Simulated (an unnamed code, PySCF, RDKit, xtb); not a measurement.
# [CH8AlN2]+: from the formula to a structure

Task: start from the formula [CH8AlN2]+ (charge +1), draw up candidate structures, narrow them down in stages, and characterise the one that lies lowest at 298.15 K.

Plan: many cheap relaxations first (GFN2-xTB), then density-functional screening, relaxation at r2SCAN-D4/def2-SVP, vibrations and a final energy. The numbers are computed, not measured.

7 further runs of the same task are left out: 7 set aside as unsound or not needed.

### Step 1. Candidates

A program enumerates the bonding patterns with one Lewis structure each (two rings at most, one unusual centre or charged pair), with their diastereomers. O–O, O–halogen and N–halogen bonds and N–N–N chains are not drawn. That gives 42 candidates.

c028 [NH2+]=C[NH2+][AlH3-]; c029 [NH3+]/C=[NH+]/[AlH3-]; c056 C/[NH+]=[NH+]/[AlH3-]; c058 C=[NH+][NH2+][AlH3-]; c077 N[C@H]([NH3+])[AlH2]; c121 C[N@H+](N)[AlH2]; c228 [CH3][AlH-]1[NH2+][NH2+]1; c256 N[NH2+][CH2][AlH2]; c267 [CH2-][N@H+]([NH3+])[AlH2]; c298 [NH3+][C-]([NH3+])[AlH2]; c310 C=[NH+][AlH2-][NH3+]; c324 [NH3+]C[NH][AlH2]; c361 [CH3][AlH][NH2+]N; c365 C/[NH+]=[NH+]\[AlH3-]; c396 NC[NH2+][AlH2]; c419 [NH3+][CH-][AlH][NH3+]; c478 [CH2-][NH2+][AlH][NH3+]; c480 C=[N+]([NH3+])[AlH3-]; c487 [CH2-][NH2+][NH2+][AlH2]; c513 [CH3][AlH2-][NH+]=[NH2+]; c543 C[NH][AlH][NH3+]; c552 CN[NH2+][AlH2]; c564 [NH3+][NH2+][CH-][AlH2]; c566 [CH3][Al]([NH2])[NH3+]; c567 [NH3+]N[CH2][AlH2]; c586 [CH3][AlH][NH][NH3+]; c587 [CH2]1[NH2+][NH2+][AlH2-]1; c642 C[N]([NH3+])[AlH2]; c698 C[NH2+][NH][AlH2]; c740 N[CH2][AlH][NH3+]; c741 [NH3+][N@@H+]1[CH2][AlH2-]1; c754 C[N@@H+]1[NH2+][AlH2-]1; c771 [NH3+][CH-][NH2+][AlH2]; c805 [NH2+]=[CH][AlH2-][NH3+]; c850 C[NH2+][AlH][NH2]; c878 C[N+](=[NH2+])[AlH3-]; c882 [NH3+][C@@H]1[NH2+][AlH2-]1; c907 [NH3+][Al@@H-]1[CH2][NH2+]1; c917 C1[NH2+][AlH2-][NH2+]1; c921 [AlH3-][N@@H+]1C[NH2+]1; and 2 more.

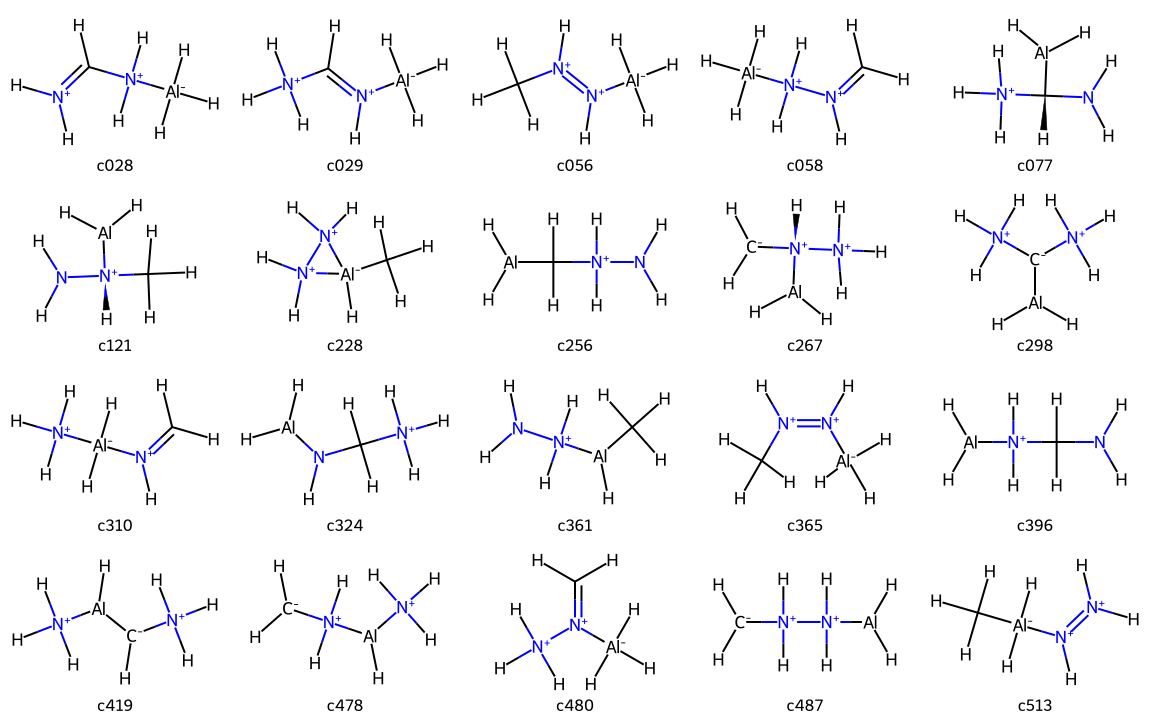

Structural formulas of the candidates (the first 20).

Candidates are built by distance geometry, with a force field where one applies, in up to four conformers (letters a to d).

### Step 2. First filter: tight binding

All 77 starts are relaxed the same way. One of them, c642a (enumerated, embedded by distance geometry and UFF), in full:

start.xyz reads:

```xyz
12
c642a
C     -0.166808    -1.300296     2.589999
Al    -1.923662     0.648296     1.618252
N     -0.694598    -0.853120     1.262430
N     -1.362266    -1.900203     0.631913
H      0.386240    -0.392160     3.033377
H     -0.932758    -1.656457     3.234235
H      0.575430    -2.108939     2.354032
H     -2.168831    -2.244673     1.185317
H     -1.772279    -1.554974    -0.286803
H     -0.735135    -2.634065     0.432871
H     -2.692148     1.363368     0.370781
H     -2.189048     1.124802     3.076176
```

Run with:

```console
$ xtb start.xyz --gfn 2 --opt --chrg 1
```

What it wrote (excerpt; [...] marks lines left out):

```text
* xtb version 6.7.1
[...]
          :  # basis functions                  30          :
[...]
          :  # electrons                        24          :
[...]
          :  Hamiltonian                  GFN2-xTB          :
[...]
          :  net charge                          1          :
          :  unpaired electrons                  0          :
[...]
   *** convergence criteria satisfied after 12 iterations ***
[...]
   *** GEOMETRY OPTIMIZATION CONVERGED AFTER 25 ITERATIONS ***
[...]
   *** convergence criteria satisfied after 3 iterations ***
[...]
         ::                     SUMMARY                     ::
         :::::::::::::::::::::::::::::::::::::::::::::::::::::
         :: total energy             -12.674548839438 Eh    ::
         :: gradient norm              0.000430383558 Eh/a0 ::
         :: HOMO-LUMO gap              4.373321245123 eV    ::
         ::.................................................::
         :: SCC energy               -12.809400450703 Eh    ::
         :: -> isotropic ES            0.136201118754 Eh    ::
         :: -> anisotropic ES         -0.007431421808 Eh    ::
         :: -> anisotropic XC          0.007969642186 Eh    ::
         :: -> dispersion             -0.004948102600 Eh    ::
         :: repulsion energy           0.134851611265 Eh    ::
         :: add. restraining           0.000000000000 Eh    ::
         :: total charge               1.000000000000 e     ::
         :::::::::::::::::::::::::::::::::::::::::::::::::::::
[...]
        12        2.0000           -0.5581632             -15.1884 (HOMO)
        13                         -0.3974466             -10.8151 (LUMO)
[...]
          | TOTAL ENERGY              -12.674548839438 Eh   |
          | GRADIENT NORM               0.000430383558 Eh/α |
          | HOMO-LUMO GAP               4.373321245123 eV   |
           -------------------------------------------------
[...]
```

### Step 3. Distinct minima at GFN2-xTB

77 of the 77 relaxations converged; 25 ended on a minimum already found. 52 distinct structures remain, the lowest 22 here:

```
label  start                  SMILES after     spin  energy (kcal/mol)           note
c850b  drawn             C[NH2+][AlH][NH2]  singlet                0.0               
c850a  drawn             C[NH2+][AlH][NH2]  singlet                1.7               
c396b  drawn        C1[NH2+][AlH2-][NH2+]1  singlet                4.2  bonds changed
c566a  drawn        [CH3][Al]([NH2])[NH3+]  singlet                4.6               
c917a  drawn        C1[NH2+][AlH2-][NH2+]1  singlet                4.9               
c543b  drawn              C[NH][AlH][NH3+]  singlet                8.4               
c543c  drawn              C[NH][AlH][NH3+]  singlet                9.6               
c310c  drawn          C=[NH+][AlH2-][NH3+]  singlet               13.5               
c310b  drawn          C=[NH+][AlH2-][NH3+]  singlet               14.7               
c947a  drawn  [H][H].[NH2][CH][NH][AlH2] ‡  singlet               22.5  loosely bound
c324b  drawn             [NH3+]C[NH][AlH2]  singlet               23.4               
c324a  drawn             [NH3+]C[NH][AlH2]  singlet               23.4               
c740a  drawn   [NH3+][Al@@H-]1[CH2][NH2+]1  singlet               26.3  bonds changed
c740c  drawn   [NH3+][Al@@H-]1[CH2][NH2+]1  singlet               26.3  bonds changed
c740b  drawn   [NH3+][Al@@H-]1[CH2][NH2+]1  singlet               27.6  bonds changed
c952c  drawn         [NH2][AlH][CH2][NH3+]  singlet               29.0               
c952b  drawn         [NH2][AlH][CH2][NH3+]  singlet               29.7               
c028b  drawn                NC[NH2+][AlH2]  singlet               29.7  bonds changed
c396a  drawn                NC[NH2+][AlH2]  singlet               30.0               
c952a  drawn         [NH2][AlH][CH2][NH3+]  singlet               30.4               
c056a  drawn       C[N@@H+]1[NH2+][AlH2-]1  singlet               33.5  bonds changed
c878a  drawn       C[N@@H+]1[NH2+][AlH2-]1  singlet               33.8  bonds changed
```

‡ marks the bonded skeleton alone, with all bonds drawn single: no Lewis structure was assigned that passes a check against the bond lengths.

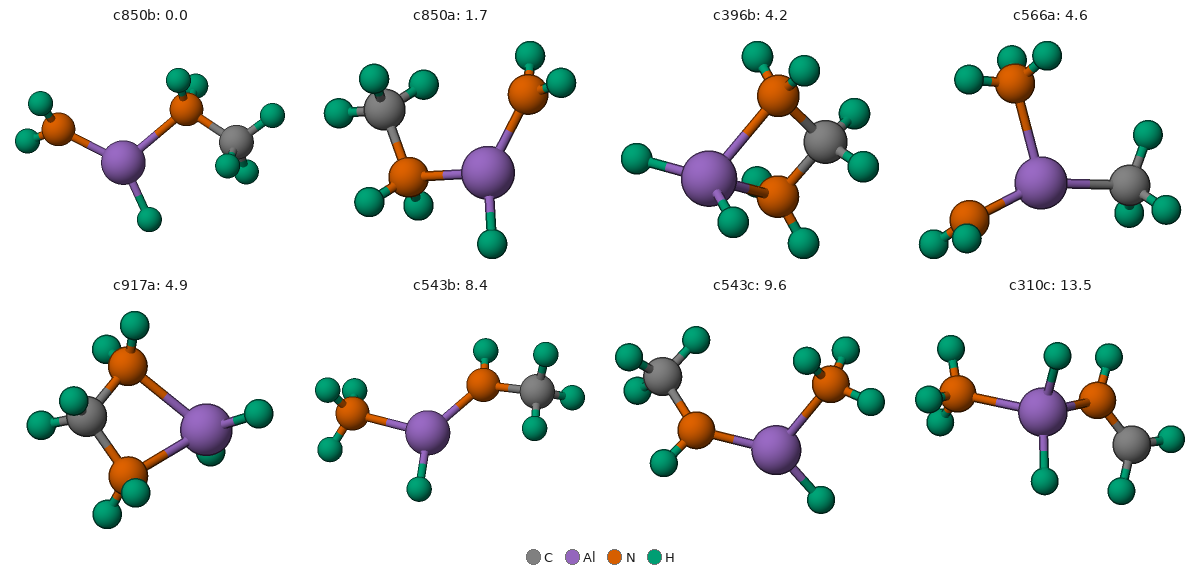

The 8 lowest minima that did not fall apart, with their GFN2-xTB energies in kcal/mol.

### Step 4. Single points on the low minima

A choice of the minima (the low ones first, few conformers of a pattern, up to a cap) and the lowest that fell apart get a single point at r2SCAN-D4/def2-SVP on the tight-binding geometry, and one at HF/STO-3G for comparison. The lowest singlets are also tried as triplets at the same geometry (label ending in t). Within 40 kcal/mol but not screened, among others: c740b, c028b, c396a, c952a, c056a, c878a, c028a, c564b. The first, c850b:

input.yaml reads:

```yaml
crystal:
  periodic: [false, false, false]
  atoms:
    - {symbol: C, position_ang: [-1.092938, -1.797776, 2.297698]}
    - {symbol: Al, position_ang: [-2.768125, -0.283036, 0.584453]}
    - {symbol: "N", position_ang: [-1.008360, -0.546655, 1.502092]}
    - {symbol: N, position_ang: [-2.949558, 1.321665, -0.093703]}
    - {symbol: H, position_ang: [-0.162061, -1.997525, 2.828706]}
    - {symbol: H, position_ang: [-1.313075, -2.639566, 1.635304]}
    - {symbol: H, position_ang: [-1.907378, -1.714632, 3.021515]}
    - {symbol: H, position_ang: [-0.217039, -0.620576, 0.854112]}
    - {symbol: H, position_ang: [-0.759377, 0.231854, 2.120787]}
    - {symbol: H, position_ang: [-3.494807, -1.597587, 0.699006]}
    - {symbol: H, position_ang: [-3.398056, 1.512435, -0.987789]}
    - {symbol: H, position_ang: [-2.878584, 2.216303, 0.387893]}
basis:
  gaussian: {orbitals: def2-SVP}
total_charge: 1
hamiltonian: {xc: {name: r2SCAN}, dispersion: d4}
scf: {lower_state_search: "off"}
output: {orbitals: {seedname: orbitals}}
```

Run with:

```console
$ dft run input.yaml --threads 2 --pin off --max-ram 4350MiB --events-out events.jsonl --progress --plain --runs-dir runs
```

What it wrote (excerpt; [...] marks lines left out):

```text
Warning: RAYON_NUM_THREADS=2 ignored (pool sized by the plan → 2); use --threads N
Functional definition: r2SCAN
  name "r2SCAN"
[...]
1159 factors; their error is unknown
[...]
mean field -10731.01643875 eV, -394.3575803800 hartree, gradient 1.8e-6 eV, S^2 0.000000; 0 other end points of the search recorded, 0 dependent functions left out
reference -10731.01645039 eV, -394.3575808078 hartree; 20, 20 occupied and 80, 80 virtual orbitals, 1159 factors
Total energy: -10731.05829936 eV, -394.3591187288 hartree
Checks for a lower state left out: stability, starts, cluster_reference, orbital_swaps, neighbouring_geometries, increment
```

Run time: 0.84 s. Hardware: 2 threads of Intel Xeon 6975P-C (Granite Rapids), shared host.

Relative energies in kcal/mol, each column from its lowest structure that stays in one piece:

```
 label                        SMILES     spin  GFN2-xTB  HF/STO-3G  r2SCAN-D4/def2-SVP
 c566a        [CH3][Al]([NH2])[NH3+]  singlet       4.6        2.9                 0.0
 c850a             C[NH2+][AlH][NH2]  singlet       1.7        8.9                12.9
 c543b              C[NH][AlH][NH3+]  singlet       8.4       10.3                15.1
 c850b             C[NH2+][AlH][NH2]  singlet       0.0       12.3                15.8
 c917a        C1[NH2+][AlH2-][NH2+]1  singlet       4.9        0.0                18.9
 c396b        C1[NH2+][AlH2-][NH2+]1  singlet       4.2        2.2                19.7
 c310c          C=[NH+][AlH2-][NH3+]  singlet      13.5       23.9                19.9
 c543c              C[NH][AlH][NH3+]  singlet       9.6       14.7                20.0
 c740a   [NH3+][Al@@H-]1[CH2][NH2+]1  singlet      26.3       17.2                22.0
 c740c   [NH3+][Al@@H-]1[CH2][NH2+]1  singlet      26.3       17.6                22.2
 c310b          C=[NH+][AlH2-][NH3+]  singlet      14.7       30.2                25.2
 c952c         [NH2][AlH][CH2][NH3+]  singlet      29.0       52.3                34.4
 c952b         [NH2][AlH][CH2][NH3+]  singlet      29.7       48.0                35.6
 c324b             [NH3+]C[NH][AlH2]  singlet      23.4       59.1                46.2
 c324a             [NH3+]C[NH][AlH2]  singlet      23.4       58.9                46.3
 c947a  [H][H].[NH2][CH][NH][AlH2] ‡  singlet      22.5       91.9                56.4
 c487a      [CH2][NH2].[NH2][AlH2] ‡  singlet      41.3       81.8                57.4
c566at        [CH3][Al]([NH2])[NH3+]  triplet         –          –               102.0
c543bt              C[NH][AlH][NH3+]  triplet         –          –               111.7
c850at             C[NH2+][AlH][NH2]  triplet         –          –               128.3
```

‡ marks the bonded skeleton alone, with all bonds drawn single: no Lewis structure was assigned that passes a check against the bond lengths.

Measured from c566a, GFN2-xTB misplaces c947a by 38 kcal/mol against r2SCAN-D4/def2-SVP, so minima dropped on its energies alone could hide the lowest isomer.

### Step 5. A second chance for lost patterns

Some ordinary bonding patterns rearranged or fell apart under GFN2-xTB. Their starts are relaxed at r2SCAN-D4/def2-SVP instead (label ending in r). The first, c740ar:

input.yaml reads:

```yaml
crystal:
  periodic: [false, false, false]
  atoms:
    - {symbol: C, position_ang: [-1.045853, -0.971049, 1.042310]}
    - {symbol: Al, position_ang: [-1.560046, -0.293405, -0.762587]}
    - {symbol: N, position_ang: [-1.294986, 0.082824, 2.072552]}
    - {symbol: N, position_ang: [-2.266877, 1.452139, -0.930930]}
    - {symbol: H, position_ang: [-0.906743, -0.245605, 2.976598]}
    - {symbol: H, position_ang: [-2.320190, 0.169511, 2.188039]}
    - {symbol: H, position_ang: [-1.624904, -1.891306, 1.307608]}
    - {symbol: H, position_ang: [0.043559, -1.212162, 1.029132]}
    - {symbol: H, position_ang: [-1.389358, -1.236674, -2.054913]}
    - {symbol: H, position_ang: [-3.131327, 1.517587, -0.389419]}
    - {symbol: H, position_ang: [-2.497226, 1.666054, -1.950292]}
    - {symbol: H, position_ang: [-1.553888, 2.183805, -0.645771]}
basis:
  gaussian: {orbitals: def2-SVP}
hamiltonian: {xc: {name: r2SCAN}, dispersion: d4}
relax: {f_tol: 0.01}
output: {orbitals: {seedname: orbitals}}
total_charge: 1
scf: {lower_state_search: "off"}
```

Run with:

```console
$ dft run input.yaml --threads 2 --pin off --max-ram 4350MiB --events-out events.jsonl --progress --plain --runs-dir runs
```

What it wrote (excerpt; [...] marks lines left out):

```text
Warning: RAYON_NUM_THREADS=2 ignored (pool sized by the plan → 2); use --threads N
[...]
[... 2 set-up lines as earlier in the session ...]
[...]
1159 factors; their error is unknown
[...]
mean field -10729.46378201 eV, -394.3005212972 hartree, gradient 5.6e-6 eV, S^2 0.000000; 0 other end points of the search recorded, 0 dependent functions left out
[...]
reference -10729.46379397 eV, -394.3005217366 hartree; 20, 20 occupied and 80, 80 virtual orbitals, 1159 factors
[...]
Atom 8 at    -1.848659    -1.316145    -2.322674 Å, force     0.001184     0.001100    -0.000823 eV/Å
Atom 9 at    -3.143018     1.522841    -0.916608 Å, force     0.001470     0.000386    -0.000628 eV/Å
Atom 10 at    -1.586225     1.937716    -1.194426 Å, force    -0.001289     0.000857     0.000137 eV/Å
Atom 11 at    -1.993263     1.280700     0.346125 Å, force     0.000647    -0.002528    -0.000596 eV/Å
Dipole moment:    -0.163895     0.372822    -0.140612 e Å
Checks for a lower state left out: stability, starts, cluster_reference, orbital_swaps, neighbouring_geometries, increment
```

Wall time 20 s (2 threads of Intel Xeon 6975P-C (Granite Rapids), shared host).

Energies at r2SCAN-D4/def2-SVP after that relaxation, from the lowest structure of the screen (which was not relaxed at this level):

```
 label             SMILES     spin  energy (kcal/mol)
c740ar  N[CH2][AlH][NH3+]  singlet               32.1
```

### Step 6. Third filter: density-functional geometries

6 candidates are relaxed at r2SCAN-D4/def2-SVP (chosen among the lowest in one piece). The first, c566a:

input.yaml reads:

```yaml
crystal:
  periodic: [false, false, false]
  atoms:
    - {symbol: C, position_ang: [-0.451299, -1.374091, 2.302429]}
    - {symbol: Al, position_ang: [-2.129905, -0.692297, 1.544427]}
    - {symbol: "N", position_ang: [-3.884967, -0.523756, 1.488471]}
    - {symbol: "N", position_ang: [-1.604307, 0.449141, -0.096882]}
    - {symbol: H, position_ang: [0.416071, -1.017987, 1.733611]}
    - {symbol: H, position_ang: [-0.318986, -1.060050, 3.341852]}
    - {symbol: H, position_ang: [-0.420360, -2.467786, 2.305476]}
    - {symbol: H, position_ang: [-4.526253, -1.252294, 1.181932]}
    - {symbol: H, position_ang: [-4.427179, 0.090963, 2.090779]}
    - {symbol: H, position_ang: [-2.449277, 0.835426, -0.527140]}
    - {symbol: H, position_ang: [-0.998479, 1.241670, 0.127208]}
    - {symbol: H, position_ang: [-1.119824, -0.080952, -0.824723]}
basis:
  gaussian: {orbitals: def2-SVP}
total_charge: 1
hamiltonian: {xc: r2scan, dispersion: d4}
scf: {lower_state_search: "off"}
relax: {f_tol: 0.003}
```

Run with:

```console
$ dft run input.yaml --threads 2 --pin off --max-ram 4350MiB --events-out events.jsonl --progress --plain --runs-dir runs
```

What it wrote (excerpt; [...] marks lines left out):

```text
Warning: RAYON_NUM_THREADS=2 ignored (pool sized by the plan → 2); use --threads N
[...]
[... 2 set-up lines as earlier in the session ...]
[...]
1159 factors; their error is unknown
[...]
mean field -10731.70054256 eV, -394.3827207311 hartree, gradient 2.1e-6 eV, S^2 0.000000; 0 other end points of the search recorded, 0 dependent functions left out
[...]
reference -10731.70055399 eV, -394.3827211513 hartree; 20, 20 occupied and 80, 80 virtual orbitals, 1159 factors
[...]
Atom 8 at    -4.505181    -0.257475     0.952323 Å, force    -0.000041    -0.000033    -0.000391 eV/Å
Atom 9 at    -2.423313     1.133251    -0.424950 Å, force     0.001169    -0.000807     0.000669 eV/Å
Atom 10 at    -1.050829     1.481957     0.404854 Å, force    -0.000677    -0.001399    -0.000711 eV/Å
Atom 11 at    -1.031591     0.322950    -0.742029 Å, force    -0.000921     0.000751     0.001506 eV/Å
Dipole moment:     0.086221     0.669398    -0.674218 e Å
Checks for a lower state left out: stability, starts, cluster_reference, orbital_swaps, neighbouring_geometries, increment
```

Run time: 37 s. Hardware: 2 threads of Intel Xeon 6975P-C (Granite Rapids), shared host.

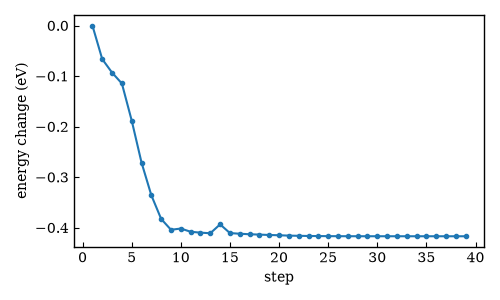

Energy along the run, all evaluated steps.

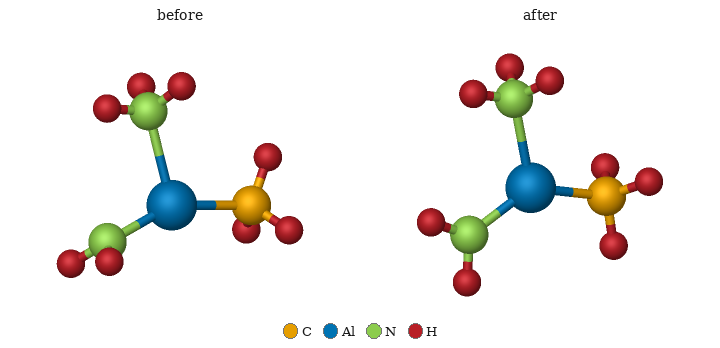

Before and after, at one scale.

After the run. Bond lengths: C1–Al2 1.915 Å, Al2–N3 1.746 Å, Al2–N4 2.004 Å, C1–H5 1.103 Å, C1–H6 1.103 Å, C1–H7 1.102 Å, N3–H8 1.019 Å, N3–H9 1.017 Å, N4–H10 1.028 Å, N4–H11 1.029 Å, N4–H12 1.029 Å. Some angles: C1–Al2–N3 139.2°, C1–Al2–N4 113.4°, N3–Al2–N4 107.3°, Al2–C1–H5 112.2°, Al2–C1–H6 112.2°, Al2–C1–H7 110.8°, Al2–N3–H8 122.5°, Al2–N3–H9 129.4°, Al2–N4–H10 113.9°, Al2–N4–H11 112.8°.

### Step 7. The relaxed candidates

```
label     spin  r2SCAN-D4/def2-SVP (kcal/mol)  r2SCAN-D4/def2-SVP, relaxed (kcal/mol)   time                   note
c566a  singlet                            0.0                                     0.0   37 s                       
c850a  singlet                           12.9                                    19.4   13 s                       
c850b  singlet                           15.8                                    19.4   30 s                       
c543b  singlet                           15.1                                    22.6   17 s                       
c396b  singlet                           19.7                                    27.5   13 s  same minimum as c917a
c917a  singlet                           18.9                                    27.5  5.4 s
```

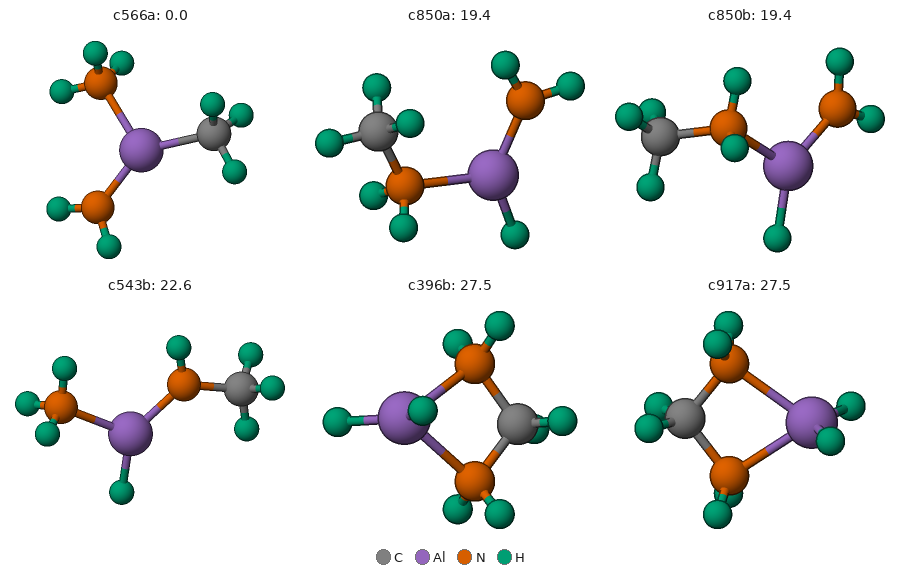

The relaxed structures, with energies at r2SCAN-D4/def2-SVP in kcal/mol.

(Continued in part 2 of 3.)
